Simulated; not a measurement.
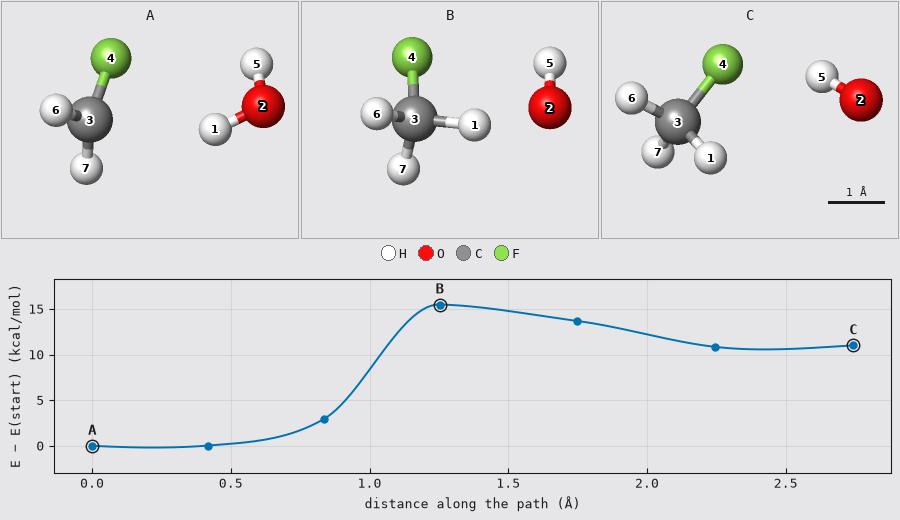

NEB run on CH$_{4}$FO (multiplicity 2), made up of H₂O and CH$_{2}$F. Images are numbered from 0 (start) to 6 (end). Frames A to C are images 0, 3, 6. Style: ball-and-stick. Shown at a tilt.

All numbers below come from UKS PBE0-D4/def2-SVP. Run with 5 movable images; climbing image.

Q: Describe the mechanism and the energy profile.

A: The highest point, image 3, lies 15.5 kcal/mol above the start and 4.5 kcal/mol above the end; the end is at +11.0 kcal/mol relative to the start. A hydrogen atom shifts from one atom to another. Breaking: H1–O2 (0.96 → 1.42 at the top → 2.92 Å). Forming: H1–C3 (2.45 → 1.17 at the top → 1.09 Å). The band converged in 11 iterations. The largest component of the band force went from 4.9 to 0.028 eV/Å. The climbing image converged on the top of the path. Its curvatures weren't checked. The largest force component is 0.57 eV/Å at the start and 0.69 eV/Å at the end; unless such forces sit on atoms held in place, that end is no minimum, and the barrier measured from it can be far off.

Limits of the set-up: the start holds two separate molecules, 2.4 Å apart at their closest, whose relative position is a soft coordinate.

The run behind this (7 atoms in its input) needed 2.5 min of wall time on 2 threads of Intel Xeon 6975P-C. Launch command: `dft run in.yaml --threads 2 --pin off --events-out ev --progress --plain --max-ram 4352MiB`. The host was shared, and the program was a development build.
